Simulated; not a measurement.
# FeSi (Pm-3m): the volume at zero pressure

Where does the pressure of FeSi (Pm-3m) vanish?

Computed with an electronic-structure code (DFT PBE, scalar-relativistic, plane waves, PAW, unless a step's input says otherwise).

## Step 1: The starting structure

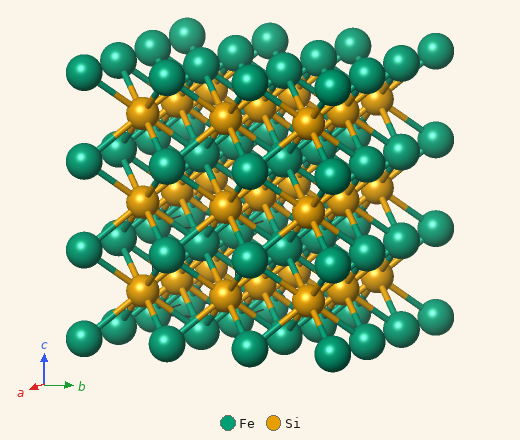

Start, viewed slightly off an axis; iron teal, silicon amber. 3×3×3 cells are drawn. Atoms on the faces are drawn again on the opposite ones.

Coordinates:

```xyz
2
Lattice="2.7472 0.0000 0.0000 0.0000 2.7472 0.0000 0.0000 0.0000 2.7472" Properties=species:S:1:pos:R:3 pbc="T T T"
Fe    0.0000    0.0000    0.0000
Si    1.3736    1.3736    1.3736
```

The moments start at Fe 2.50 μB.

## Step 2: First run, at the start cell

Contents of input.yaml:

```yaml
crystal:
  lattice:
    - [2.74717146, 0.0, 0.0]
    - [0.0, 2.74717146, 0.0]
    - [0.0, 0.0, 2.74717146]
  atoms:
    - { symbol: Fe, position: [0.0, 0.0, 0.0], spin: 2.5 }
    - { symbol: Si, position: [0.5, 0.5, 0.5] }
basis:
  ecutwfc: 420
  ecutrho_ratio: 4
kpoints:
  mp_grid: { grid: [16, 16, 16] }
hamiltonian:
  xc: pbe
scf:
  occupations: { method: gaussian, width: 0.05 }
output:
  forces: true
  stress: true
  eigenvalues: true
  populations: true
magnetization:
  spin_polarized: true
```

Command:

```
> dft run input.yaml --threads 1 --pin off --max-ram 2560MiB --backend cpu --events-out ev --progress --plain --runs-dir out
```

The program printed (excerpt; [...] marks lines left out):

```text
Warning: RAYON_NUM_THREADS=1 ignored (pool sized by the plan → 1); use --threads N
[...]
Pseudopotentials: kind: paw
Pseudopotential: Fe, paw, valence charge 16, recommended cutoff 420 eV (normal), Fe.paw
Pseudopotential: Si, paw, valence charge 4, recommended cutoff 420 eV (normal), Si.paw
Functional definition: PBE
[...]
Crystal: 2 atoms, lattice volume = 20.733 Å³
Basis set: ecut = 420 eV, 437 PW (Γ), exchange–correlation on 40×40×40 points (8 copies of the dense FFT grid, shifted against one another)
Bands: 16, of which v1, the nominal top of the filled ones, is band 10 counted from 1 (9 counted from 0)
Symmetry: 48 space group operations
Space group: Pm-3m (ITA 221), of the structure as read, at distance tolerance 2.7e-5 Å
Magnetic group: BNS 221.92 (UNI 1594), of the structure as read, at distance tolerance 2.7e-5 Å
k-points: 165 of 4096
[...]
Starting moments: Σ|m| = 2.5 μB on 1 of 2 sites
[...]
SCF iter   1: F=—  HF=-5117.645293 eV  |F-HF|=—  |Δ(HF+E_count)|=         —  Δρ=2.66e-1 (↑2.66e-1 ↓1.32e-1)  dr2=3.12e0  dr2_m=7.25e0  M=0.059 μB ∫|m|=0.182 μB  β_m=0.30  ethr=3.10e-3  ⟨swp⟩=4.4  Hψ=24738  notcnv=0
[...]
SCF iter  12: F=-5117.262117 eV  HF=-5117.262117 eV  |F-HF|=1.82e-12  |Δ(HF+E_count)|=  2.00e-11  Δρ=6.98e-8 (↑4.92e-8 ↓6.98e-8)  dr2=2.66e-12  dr2_m=5.75e-14  M=-0.000 μB ∫|m|=0.000 μB  ethr=1.00e-12  ⟨swp⟩=5.9  Hψ=18733  notcnv=0
[...]
WARN: the starting moments were not kept: the SCF closed with an absolute magnetisation of 2.4e-7 μB, where they sum to 2.5 μB in size (1 site). That is at most 0.1 of that sum. Measured as dr2_m measures the in/out step, that magnetisation stands 2.5e-14 eV from none, at or under the [...]
SCF converged after 12 iterations
Magnetization: -0.0000 μB (10.0000 up, 10.0000 down)
Absolute magnetization: 0.0000 μB (∫|ρ↑−ρ↓|, with the PAW one-centre terms)
Spin contamination: 0.0000 ħ² per cell (⟨S²⟩ above its minimum at these occupations)
Per-site moments (μB) at R_I (Å): [(-1.1438453382105152e-7, 0.9813871125760293), (8.279077522484226e-8, 0.9813871125760293)]
Free energy (F): -5117.262117 eV
[...]
E sigma→0 (E₀):  -5117.261881 eV
Entropy (-TS):   -0.000470 eV (-0.235 meV/atom)
Fermi energy:    18.609245 eV
[...]
--- Forces (eV/Å), atoms counted from 1 ---
  atom   1  Fe    -0.00000000    -0.00000000     0.00000000
  atom   2  Si     0.00000000    -0.00000000     0.00000000
[...]
--- Stress (GPa, compression-positive) ---
        3.208563       0.000000       0.000000
        0.000000       3.208563       0.000000
        0.000000       0.000000       3.208563
  P = ⅓ Tr σ = 3.2086 GPa (32.086 kbar)
--- Band table (eV; the first three rows and the last of 330) ---
  k-point 0 ↑: bands = ["-68.5880", "-34.6520", "-34.6520", "-34.6520", "4.1747", "14.6890", "14.6890", "17.7241", "17.7241", "17.7241", "21.8770", "21.8770", "21.8770", "26.6911", "26.6911", "32.0131"]
[...]
--- Löwdin populations: 2 sites ---
  site symbol       q [e]    m [muB]
     0     Fe     15.8388    -0.0000
     1     Si      3.8791     0.0000
  spilling = 0.014106 (of n_electrons = 20.000000)
```

Wall time 9 s (1 thread of Arm Neoverse V2, shared host); peak memory 0.38 GiB.

Read off: volume 10.366 Å³/atom, pressure 3.21 GPa, a metal on this mesh, no moment left.

## Step 3: Volume adjusted, run 2

Changes to input.yaml since step 2:

```diff
@@ -2,7 +2,7 @@
   lattice:
-    - [2.74717146, 0.0, 0.0]
-    - [0.0, 2.74717146, 0.0]
-    - [0.0, 0.0, 2.74717146]
+    - [2.76662115, 0.0, 0.0]
+    - [0.0, 2.76662115, 0.0]
+    - [0.0, 0.0, 2.76662115]
   atoms:
-    - { symbol: Fe, position: [0.0, 0.0, 0.0], spin: 2.5 }
+    - { symbol: Fe, position: [0.0, 0.0, 0.0], spin: 0.05 }
     - { symbol: Si, position: [0.5, 0.5, 0.5] }
```

Command:

```
> dft run input.yaml --threads 1 --pin off --max-ram 2560MiB --backend cpu --events-out ev --progress --plain --runs-dir out
```

The program printed (excerpt; [...] marks lines left out):

```text
Warning: RAYON_NUM_THREADS=1 ignored (pool sized by the plan → 1); use --threads N
[...]
[... 4 set-up lines as earlier in the session ...]
[...]
Crystal: 2 atoms, lattice volume = 21.176 Å³
Basis set: ecut = 420 eV, 437 PW (Γ), exchange–correlation on 40×40×40 points (8 copies of the dense FFT grid, shifted against one another)
Bands: 15, of which v1, the nominal top of the filled ones, is band 10 counted from 1 (9 counted from 0)
[... 1 set-up line as earlier in the session ...]
Space group: Pm-3m (ITA 221), of the structure as read, at distance tolerance 2.8e-5 Å
Magnetic group: BNS 221.92 (UNI 1594), of the structure as read, at distance tolerance 2.8e-5 Å
k-points: 165 of 4096
[...]
Starting moments: Σ|m| = 0.05 μB on 1 of 2 sites
[...]
WARN: the starting moments were not kept: the SCF closed with an absolute magnetisation of 4.8e-6 μB, where they sum to 0.05 μB in size (1 site). That is at most 0.1 of that sum. Measured as dr2_m measures the in/out step, that magnetisation stands 2.0e-11 eV from none, at or under the [...]
Absolute magnetization: 0.0000 μB (∫|ρ↑−ρ↓|, with the PAW one-centre terms)
Spin contamination: 0.0000 ħ² per cell (⟨S²⟩ above its minimum at these occupations)
Per-site moments (μB) at R_I (Å): [(2.8673445860372506e-6, 0.9883352319007688), (-6.372581198836308e-7, 0.9883352319007688)]
Free energy (F): -5117.263650 eV
[...]
E sigma→0 (E₀):  -5117.263405 eV
Entropy (-TS):   -0.000489 eV (-0.244 meV/atom)
Fermi energy:    18.152008 eV
[...]
--- Forces (eV/Å), atoms counted from 1 ---
  atom   1  Fe    -0.00000000     0.00000000    -0.00000000
  atom   2  Si     0.00000000    -0.00000000     0.00000000
[...]
--- Stress (GPa, compression-positive) ---
       -1.963806       0.000000       0.000000
        0.000000      -1.963806       0.000000
        0.000000       0.000000      -1.963806
  P = ⅓ Tr σ = -1.9638 GPa (-19.638 kbar)
--- Band table (eV; the first three rows and the last of 330) ---
  k-point 0 ↑: bands = ["-69.0062", "-35.0707", "-35.0707", "-35.0707", "3.9087", "14.3659", "14.3659", "17.3025", "17.3025", "17.3025", "21.3543", "21.3543", "21.3543", "26.1743", "26.1743"]
[...]
--- Löwdin populations: 2 sites ---
  site symbol       q [e]    m [muB]
     0     Fe     15.8261     0.0000
     1     Si      3.8948    -0.0000
  spilling = 0.013955 (of n_electrons = 20.000000)
```

Wall time 8 s (1 thread of Arm Neoverse V2, shared host); peak memory 0.38 GiB.

In short: volume 10.588 Å³/atom, pressure -1.96 GPa, a metal on this mesh, no moment left.

## Step 4: Volume adjusted, run 3

Changes to input.yaml since step 3:

```diff
@@ -2,5 +2,5 @@
   lattice:
-    - [2.76662115, 0.0, 0.0]
-    - [0.0, 2.76662115, 0.0]
-    - [0.0, 0.0, 2.76662115]
+    - [2.7590005581, 0.0, 0.0]
+    - [0.0, 2.7590005581, 0.0]
+    - [0.0, 0.0, 2.7590005581]
   atoms:
```

Command:

```
> dft run input.yaml --threads 1 --pin off --max-ram 2560MiB --backend cpu --events-out ev --progress --plain --runs-dir out
```

The program printed (excerpt; [...] marks lines left out):

```text
Warning: RAYON_NUM_THREADS=1 ignored (pool sized by the plan → 1); use --threads N
[...]
[... 4 set-up lines as earlier in the session ...]
[...]
Crystal: 2 atoms, lattice volume = 21.002 Å³
Basis set: ecut = 420 eV, 437 PW (Γ), exchange–correlation on 40×40×40 points (8 copies of the dense FFT grid, shifted against one another)
Bands: 15, of which v1, the nominal top of the filled ones, is band 10 counted from 1 (9 counted from 0)
[... 2 set-up lines as earlier in the session ...]
Magnetic group: BNS 221.92 (UNI 1594), of the structure as read, at distance tolerance 2.8e-5 Å
k-points: 165 of 4096
[...]
Starting moments: Σ|m| = 0.05 μB on 1 of 2 sites
[...]
WARN: the starting moments were not kept: the SCF closed with an absolute magnetisation of 1.0e-6 μB, where they sum to 0.05 μB in size (1 site). That is at most 0.1 of that sum. Measured as dr2_m measures the in/out step, that magnetisation stands 1.0e-12 eV from none, at or under the [...]
Absolute magnetization: 0.0000 μB (∫|ρ↑−ρ↓|, with the PAW one-centre terms)
Spin contamination: 0.0000 ħ² per cell (⟨S²⟩ above its minimum at these occupations)
Per-site moments (μB) at R_I (Å): [(6.577702914923044e-7, 0.9856128861026431), (-1.3334665762133182e-7, 0.9856128861026431)]
Free energy (F): -5117.264743 eV
[...]
E sigma→0 (E₀):  -5117.264490 eV
Entropy (-TS):   -0.000506 eV (-0.253 meV/atom)
Fermi energy:    18.331645 eV
[...]
--- Forces (eV/Å), atoms counted from 1 ---
  atom   1  Fe    -0.00000000     0.00000000    -0.00000000
  atom   2  Si     0.00000000    -0.00000000    -0.00000000
[...]
--- Stress (GPa, compression-positive) ---
       -0.022470       0.000000       0.000000
        0.000000      -0.022470       0.000000
        0.000000       0.000000      -0.022470
  P = ⅓ Tr σ = -0.0225 GPa (-0.225 kbar)
--- Band table (eV; the first three rows and the last of 330) ---
  k-point 0 ↑: bands = ["-68.8431", "-34.9074", "-34.9074", "-34.9074", "4.0118", "14.4920", "14.4920", "17.4669", "17.4669", "17.4669", "21.5573", "21.5573", "21.5573", "26.3753", "26.3753"]
[...]
--- Löwdin populations: 2 sites ---
  site symbol       q [e]    m [muB]
     0     Fe     15.8311     0.0000
     1     Si      3.8885    -0.0000
  spilling = 0.014018 (of n_electrons = 20.000000)
```

It took 8.2 s on 1 thread of Arm Neoverse V2, shared host; peak memory 0.38 GiB.

In short: volume 10.501 Å³/atom, pressure -0.02 GPa, no gap, no moment left.

## Step 5: The runs together

| run | functional | volume (Å³/atom) | pressure (GPa) | energy from the first of its functional (meV/atom) | k mesh |
| --- | --- | --- | --- | --- | --- |
| 1 | PBE | 10.366 | 3.21 | 0.0 | 16×16×16 |
| 2 | PBE | 10.588 | -1.96 | -0.8 | 16×16×16 |
| 3 | PBE | 10.501 | -0.02 | -1.3 | 16×16×16 |

## Step 6: Summary of results

```
         quantity                                                                      value
           volume                                                             10.501 Å³/atom
         pressure                                                                  -0.02 GPa
conventional cell  a = 2.759 Å, b = 2.759 Å, c = 2.759 Å, α = 90.00°, β = 90.00°, γ = 90.00°
  gap on the mesh                                                               none (metal)
```

The volume went from 10.37 to 10.50 Å³/atom (+1.3 %), where 0.02 GPa is left. A run loses the moments it was seeded with; other starts can end magnetic.
